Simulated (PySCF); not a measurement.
Spin–spin coupling calculation of C4H3F3S

System: C4H3F3S.
Method: PBE0/pcseg-1 indirect spin-spin coupling, non-relativistic, IEF-PCM water (PySCF 2.14.0).

The geometry comes from this level: GFN2-xTB. It belongs to a series of runs on one base structure; here: solvent water; PBE0/pcseg-1. Figures and captions count atoms from 1; the log counts them from 0 in places.

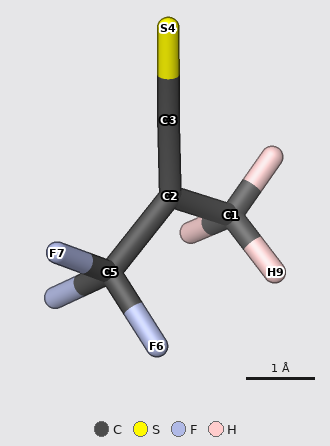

Fig. 1: The input geometry (stick view, seen at a tilt; atoms are numbered from 1 in the order of the input).

### Input file
```
{"job": {"kind": "j", "xc": "PBE0", "basis": "pcseg-1", "solvent": "water"}, "charge": 0, "multiplicity": 1}
C     -1.168088     0.647198     0.378003
C      0.207781     0.257878    -0.099080
C      1.111910     1.111460    -0.500325
S      2.155551     2.155711    -0.965777
C      0.492450    -1.215170    -0.088484
F     -0.370385    -1.899499    -0.861851
F      1.720417    -1.522389    -0.520264
F      0.374529    -1.741498     1.144438
H     -1.922052     0.178349    -0.253381
H     -1.284844     1.725494     0.338431
H     -1.311844     0.305136     1.402325
```

The first line tells a small driver script what to run in PySCF; the rest is the geometry in Å.

Hardware: 1 CPU thread, shared host.

Launch command:
```bash
OMP_NUM_THREADS=1 python <driver script> task.json out
```

### What the program printed
```
coarse grid: 11088 points
cycle   1  E = -851.0166680629  dE =  1.331e+00  |g| = 7.979e-01  |ddm| = 3.811e+00
cycle   2  E = -850.9031538018  dE =  1.135e-01  |g| = 1.165e+00  |ddm| = 1.331e+00
cycle   3  E = -851.1342658347  dE = -2.311e-01  |g| = 9.064e-02  |ddm| = 8.325e-01
cycle   4  E = -851.1355784287  dE = -1.313e-03  |g| = 5.611e-02  |ddm| = 1.654e-01
cycle   5  E = -851.1364708991  dE = -8.925e-04  |g| = 1.205e-02  |ddm| = 7.826e-02
cycle   6  E = -851.1365030746  dE = -3.218e-05  |g| = 3.490e-03  |ddm| = 1.495e-02
cycle   7  E = -851.1365056959  dE = -2.621e-06  |g| = 1.138e-03  |ddm| = 3.767e-03
final grid: 107512 points
cycle   8  E = -851.2052313866  dE = -1.713e-05  |g| = 9.403e-03  |ddm| = 3.299e-02
cycle   9  E = -851.2051815376  dE =  4.985e-05  |g| = 1.642e-02  |ddm| = 2.943e-02
cycle  10  E = -851.2052555286  dE = -7.399e-05  |g| = 1.349e-03  |ddm| = 1.968e-02
cycle  11  E = -851.2052559727  dE = -4.441e-07  |g| = 3.183e-04  |ddm| = 1.547e-03
cycle  12  E = -851.2052559933  dE = -2.062e-08  |g| = 1.558e-04  |ddm| = 3.969e-04
cycle  13  E = -851.2052559988  dE = -5.512e-09  |g| = 2.235e-05  |ddm| = 1.490e-04
cycle  14  E = -851.2052559989  dE = -1.037e-10  |g| = 7.765e-06  |ddm| = 2.840e-05
```

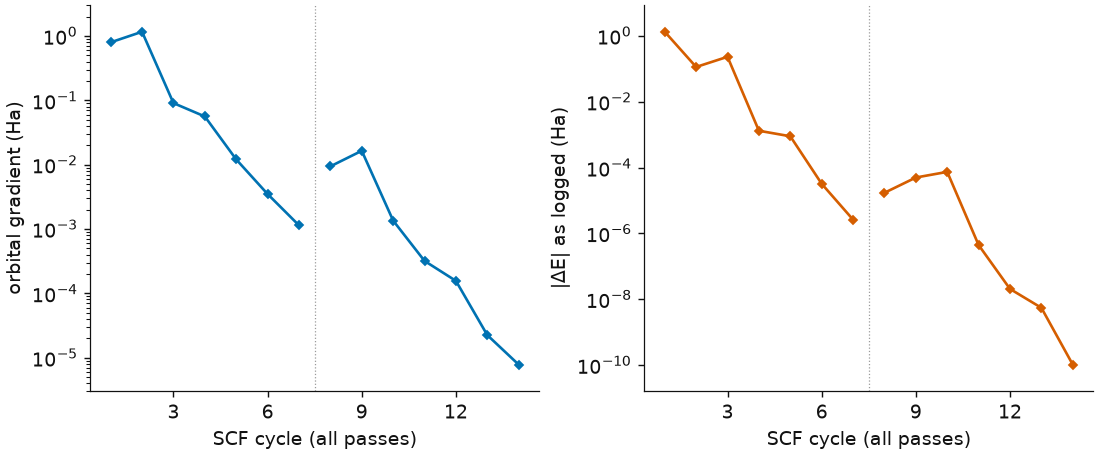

Fig. 2: Convergence of the self-consistent field: orbital gradient and size of the energy change against the SCF cycle. The dotted line marks the change from a coarse to the final integration grid. The first 7 cycles use a coarse grid, the final grid takes over at cycle 8, and the field converges after 14 cycles in all.

```
converged SCF energy = -851.2052559989

Indirect spin-spin couplings (Hz)
  i      j    bonds     total        FC       PSO       DSO        SD
  0 C    1 C    1     53.746    54.236    -0.772     0.282         -
  0 C    2 C    2     -2.018    -2.466     0.434     0.014         -
  0 C    3 S    3      1.765     1.045     0.734    -0.014         -
  0 C    4 C    2     -2.088    -2.102    -0.079     0.093         -
  0 C    5 F    3     -0.398     0.306    -0.834     0.075     0.055
  0 C    6 F    3      3.349     2.851     0.344    -0.321     0.475
  0 C    7 F    3     -0.391     0.308    -0.827     0.074     0.054
  0 C    8 H    1    143.778   142.428     0.587     0.763         -
  0 C    9 H    1    143.025   141.763     0.547     0.715         -
  0 C   10 H    1    143.757   142.407     0.587     0.763         -
  1 C    2 C    1    121.795   127.728    -6.254     0.321         -
  1 C    3 S    2     -5.378    -2.907    -2.448    -0.023         -
  1 C    4 C    1     95.313    96.799    -1.956     0.471         -
  1 C    5 F    2     37.368    37.474    -1.912     0.193     1.614
  1 C    6 F    2     31.247    34.832    -4.168     0.146     0.436
  1 C    7 F    2     37.416    37.523    -1.915     0.193     1.615
  1 C    8 H    2     -7.868    -8.027     0.046     0.113         -
  1 C    9 H    2     -3.348    -3.347    -0.052     0.051         -
  1 C   10 H    2     -7.850    -8.009     0.046     0.113         -
  2 C    3 S    1    -15.799    -2.609   -13.224     0.035         -
  2 C    4 C    2     -0.855    -0.649    -0.317     0.111         -
  2 C    5 F    3      7.996     8.383     1.651    -0.142    -1.896
  2 C    6 F    3     -2.209    -0.507    -2.341     0.306     0.333
  2 C    7 F    3      8.061     8.438     1.654    -0.141    -1.890
  2 C    8 H    3      6.630     6.665     0.188    -0.224         -
  2 C    9 H    3      4.971     4.784    -0.073     0.261         -
  2 C   10 H    3      6.666     6.700     0.191    -0.225         -
  3 S    4 C    3      0.655     1.495    -0.835    -0.004         -
  3 S    5 F    4      1.869     0.751     1.024    -0.062     0.157
  3 S    7 F    4      1.903     0.751     1.043    -0.062     0.171
  4 C    5 F    1   -262.151  -239.327   -31.476     1.539     7.112
  4 C    6 F    1   -253.713  -232.130   -30.695     1.555     7.557
  4 C    7 F    1   -262.175  -239.357   -31.469     1.539     7.113
  4 C    8 H    3      2.849     2.751    -0.168     0.265         -
  4 C    9 H    3      7.971     7.970     0.223    -0.222         -
  4 C   10 H    3      2.870     2.771    -0.168     0.267         -
  5 F    6 F    2    141.217   111.599   -16.911    -0.064    46.593
  5 F    7 F    2    141.066   132.421   -38.461    -0.046    47.151
  5 F    8 H    4     -0.689    -0.819    -1.037     1.302    -0.135
  5 F    9 H    4     -0.355     0.191     0.740    -1.123    -0.163
  5 F   10 H    4     -2.584    -2.756     0.601    -0.309    -0.119
  6 F    7 F    2    140.326   110.790   -16.982    -0.064    46.583
  6 F    8 H    4     -1.208    -0.453     0.519    -1.255    -0.019
  6 F    9 H    4      2.703     2.898     1.029    -1.350     0.126
  6 F   10 H    4     -1.212    -0.454     0.518    -1.258    -0.018
  7 F    8 H    4     -2.611    -2.781     0.610    -0.320    -0.119
  7 F    9 H    4     -0.339     0.206     0.738    -1.120    -0.163
  7 F   10 H    4     -0.673    -0.807    -1.032     1.302    -0.136
  8 H    9 H    2    -13.396   -12.933     1.964    -2.427         -
  8 H   10 H    2    -13.465   -13.146     1.879    -2.198         -
  9 H   10 H    2    -13.403   -12.941     1.964    -2.426         -
```

### Results in brief

| quantity | value |
| --- | --- |
| outcome | converged |
| total energy | −851.205256 hartree |
| HOMO | −6.89 eV |
| LUMO | −2.62 eV |
| dipole moment | 2.76 D |
| wall time | 22 s |
| peak memory | 0.8 GiB |

Settings noted for this run: solvent water; PBE0/pcseg-1.

Hardware used: one thread of Intel Xeon Platinum 8488C. The machine was shared with other jobs.
